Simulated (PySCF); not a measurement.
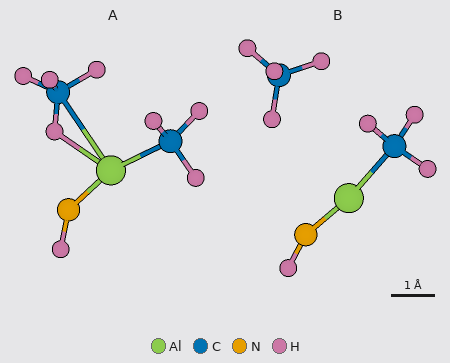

Two geometries of C$_{2}$H$_{8}$AlN (started from a transition state, displaced along its imaginary mode), drawn at one scale. One is the start of a relaxation, the other its converged end. Style: ball-and-stick. Shown from a free direction.

These are results of PySCF 2.14.0, RKS PBE0-D4/def2-TZVP, density fitting, not measurements. 

Question: Which geometry has the lower energy?

Answer: Structure B is the relaxed one. The largest move after the best rigid fit is that of the Al atom, 0.73 Å. By element the largest moves are Al 0.73 Å, N 0.67 Å, H 0.66 Å, C 0.41 Å. Near-neighbour distances that change, for instance: Al–C 2.327 → 3.429 Å, Al–H 1.879 → 2.832 Å, C–H 0.965 → 1.093 Å, Al–N 1.658 → 1.623 Å. Bonds break, among them: Al–C (2.33 → 3.43 Å), Al–H (1.88 → 2.83 Å). Bond angles that change, for instance: Al–N–H 143.7° → 159.7°, H–C–H 96.7° → 108.9°, H–C–H 119.6° → 110.2°. The energy falls by 19.5 kcal/mol in 34 geometry steps. Cost: 12 min on 4 threads of Intel Xeon @ 2.50GHz, with other jobs on the host.
